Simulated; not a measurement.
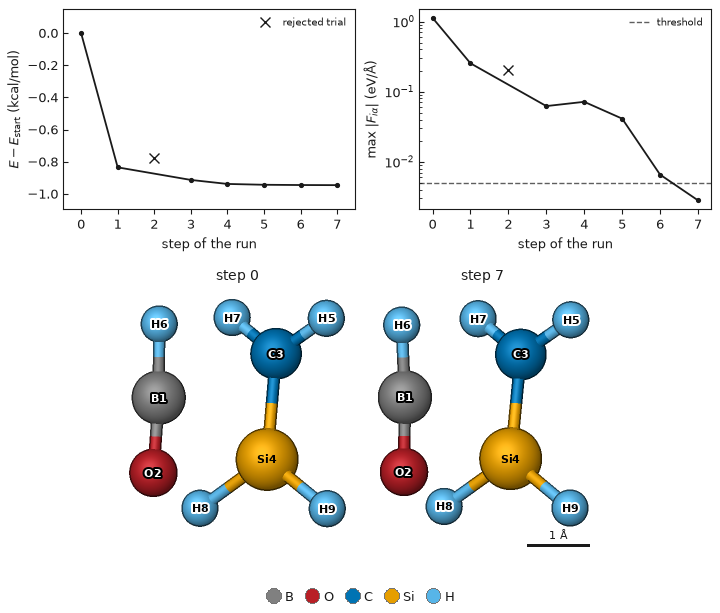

First and last geometry of a relaxation of CH5BOSi, with the history of the run. A ball-and-stick model, seen from a free direction.



Theory: RKS PBE0-D4/def2-TZVP.

Input
```yaml
crystal:
  periodic: [false, false, false]
  atoms:
    - {symbol: B, position_ang: [1.114869, 1.238686, -0.181524]}
    - {symbol: O, position_ang: [1.354722, 1.170696, 1.010220]}
    - {symbol: C, position_ang: [-0.951764, -1.311985, -0.844968]}
    - {symbol: Si, position_ang: [-0.490198, -1.339674, 0.815090]}
    - {symbol: H, position_ang: [-0.373370, -1.840578, -1.619290]}
    - {symbol: H, position_ang: [0.959927, 1.412387, -1.350485]}
    - {symbol: H, position_ang: [-1.843583, -0.768880, -1.195542]}
    - {symbol: H, position_ang: [-1.276821, -0.642212, 1.875862]}
    - {symbol: H, position_ang: [0.709308, -2.089650, 1.294103]}
basis:
  gaussian: {orbitals: def2-TZVP}
hamiltonian: {xc: pbe0, dispersion: d4}
relax: {f_tol: 0.005, max_steps: 200}
```

Command:
```bash
dft run in.yaml --threads 2 --pin off --events-out ev --progress --plain --max-ram 4352MiB
```

**What do the curves and the structures tell?**

It converged. The largest move after the best rigid fit is that of O2, 0.11 Å. By element the largest moves are O 0.11 Å, H 0.05 Å, Si 0.04 Å, B 0.03 Å, C 0.02 Å. Among the contacts that change: C3–Si4 1.723 → 1.701 Å, B1–H6 1.192 → 1.172 Å, C3–H5 1.102 → 1.084 Å, Si4–H8 1.493 → 1.476 Å. The energy falls by 0.95 kcal/mol in 6 accepted moves (7 points after the start). The largest force component goes from 1.1 to 0.0028 eV/Å. The line search rejected the trial step at point 2 of the run, counted from 0. The run took 33 s on 2 threads of Arm Neoverse V1, on a shared host.

Limits of the set-up: the start holds two separate molecules, 3.1 Å apart at their closest, whose relative position is a soft coordinate.
